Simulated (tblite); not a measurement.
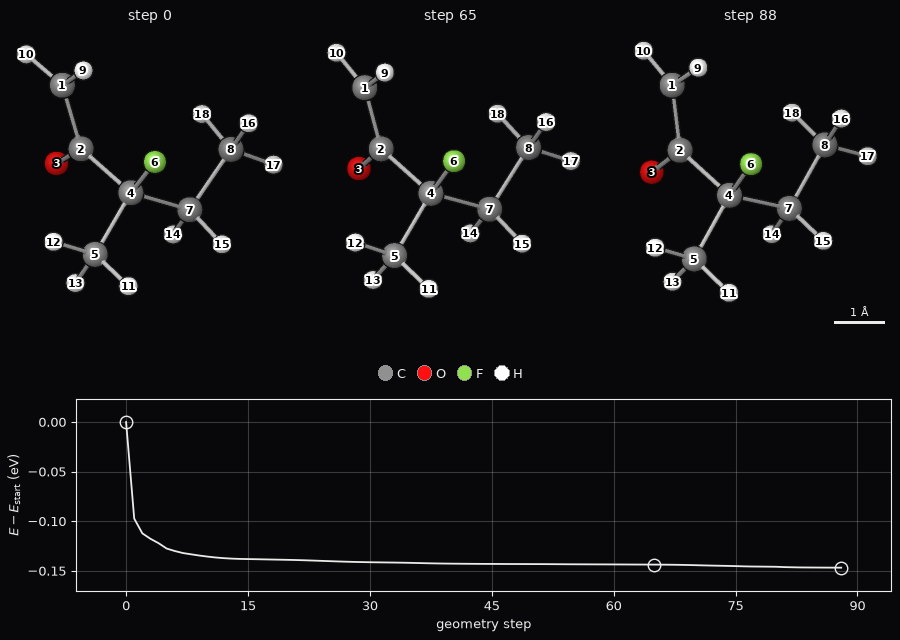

Frames of a relaxation of C6H10FO (multiplicity 2), marked on the history of the run. The picture is a ball-and-stick view, seen at a tilt.

Theory: tblite, GFN2-xTB geometry optimisation, gas phase. 

Describe the path.

Answer. The atom that moves furthest after the best rigid fit is H10 (0.40 Å). By element the largest moves are H 0.40 Å, O 0.24 Å, C 0.22 Å, F 0.11 Å. Near-neighbour distances that change, for instance: C1–C2 1.475 → 1.409 Å, C4–F6 1.374 → 1.392 Å, C1–H10 1.091 → 1.076 Å, C5–H11 1.102 → 1.087 Å. Bond angles that change, for instance: C1–C2–O3 118.2° → 123.8°, O3–C2–C4 123.4° → 118.4°, C4–C7–H14 110.8° → 107.6°. The energy falls by 0.147 eV in 88 geometry steps. From step 0 to 65: H10 moves most (0.22 Å), energy −0.144 eV. From step 65 to 88: H9 moves most (0.33 Å), energy −0.003 eV.

```csv
step,"E − E(0), eV"
0,0.0000
1,-0.0973
2,-0.1122
3,-0.1177
4,-0.1221
5,-0.1275
6,-0.1300
7,-0.1320
8,-0.1333
9,-0.1345
10,-0.1356
14,-0.1379
18,-0.1386
22,-0.1393
26,-0.1404
31,-0.1414
35,-0.1419
39,-0.1426
43,-0.1429
47,-0.1431
51,-0.1431
55,-0.1433
59,-0.1434
63,-0.1436
67,-0.1438
72,-0.1446
76,-0.1454
80,-0.1458
84,-0.1466
88,-0.1467
```

Time and hardware: the GFN2-xTB geometry optimisation behind this (18 atoms in its input) took 0.54 s of wall time on one thread of Arm Neoverse V1, with a peak memory of 0.18 GiB. The host was shared, so the time is rough.
